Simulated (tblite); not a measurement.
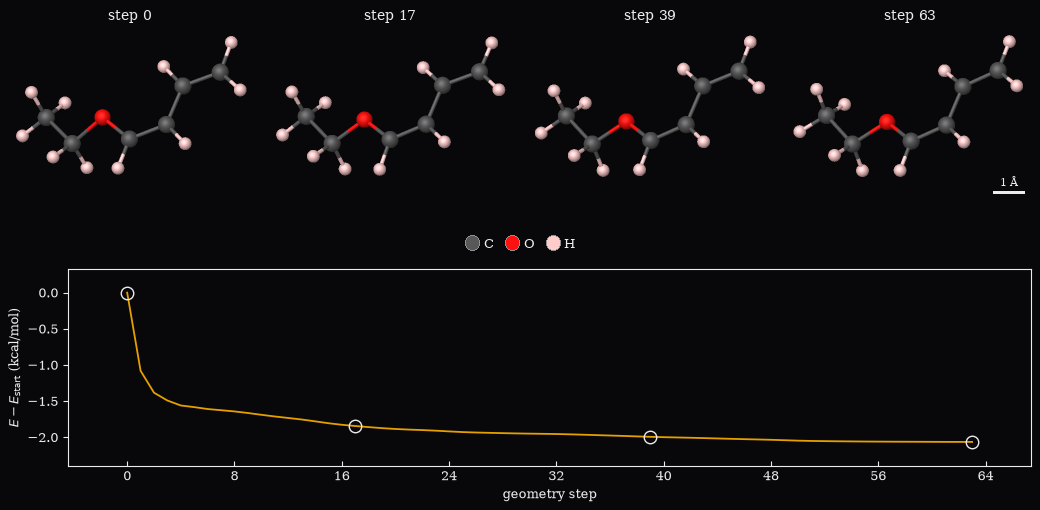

Frames of a relaxation of C6H10O, marked on the history of the run. A ball-and-stick model, seen at a tilt.

All numbers below come from GFN2-xTB geometry optimisation, gas phase in tblite 0.8.0. 

Q: Describe the path.

A: The energy falls by 2.06 kcal/mol in 63 geometry steps. The O atom moves most after the best rigid fit: 0.27 Å. By element the largest moves are O 0.27 Å, H 0.22 Å, C 0.11 Å. Some distances before and after: C–O 1.437 → 1.413 Å, C–C 1.351 → 1.330 Å, C–O 1.376 → 1.355 Å, C–H 1.093 → 1.076 Å. Among the angles between lasting bonds that change: C–O–C 111.8° → 116.4°, H–C–H 105.8° → 108.6°, C–C–H 118.1° → 115.3°. From step 0 to 17: the O atom moves most (0.12 Å), energy −1.84 kcal/mol. From step 17 to 39: the O atom moves most (0.12 Å), energy −0.15 kcal/mol. From step 39 to 63: an H atom moves most (0.12 Å), energy −0.07 kcal/mol.

```csv
step,"E − E(0), kcal/mol"
0,0.00
1,-1.08
2,-1.38
3,-1.49
4,-1.56
5,-1.58
6,-1.61
7,-1.63
8,-1.64
9,-1.66
10,-1.69
13,-1.75
16,-1.83
18,-1.86
21,-1.89
24,-1.92
27,-1.94
30,-1.95
32,-1.95
35,-1.97
38,-1.99
41,-2.00
43,-2.01
46,-2.03
49,-2.04
52,-2.05
55,-2.06
57,-2.06
60,-2.06
63,-2.06
```
